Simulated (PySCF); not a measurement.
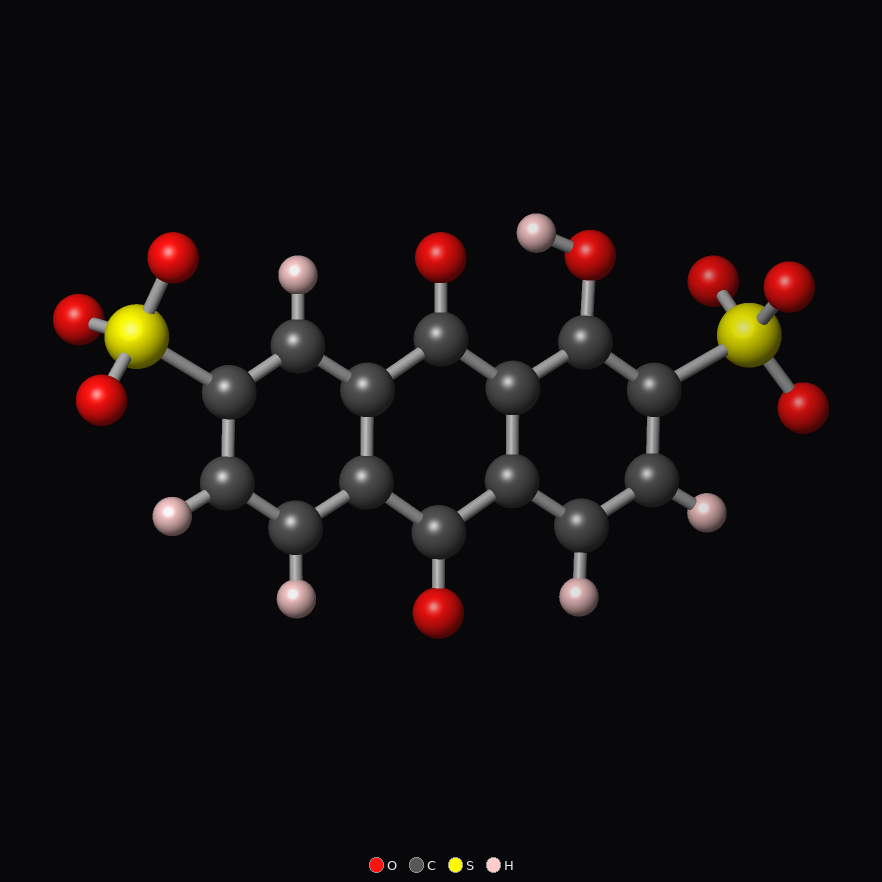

State: charge −2, singlet. The geometry was computed by an optimisation with GFN2-xTB. No frequency run is at hand to confirm it as a minimum. Method: PBE0/6-31G*, gas phase (PySCF 2.14.0).

Predict the main results.

The species is C₁₄H₆O₉S₂²⁻ (`O=C1c2ccc(S(=O)(=O)[O-])cc2C(=O)c2c1ccc(S(=O)(=O)[O-])c2O`).
- HOMO energy (Kohn–Sham orbital): −0.68 eV
- mean static polarisability: 220.2 bohr³

Run time: the PySCF run behind this (31 atoms in its input) took 1.7 min of wall time on one thread of Intel Xeon 6975P-C, with a peak memory of 0.68 GiB. The host was shared with other jobs.
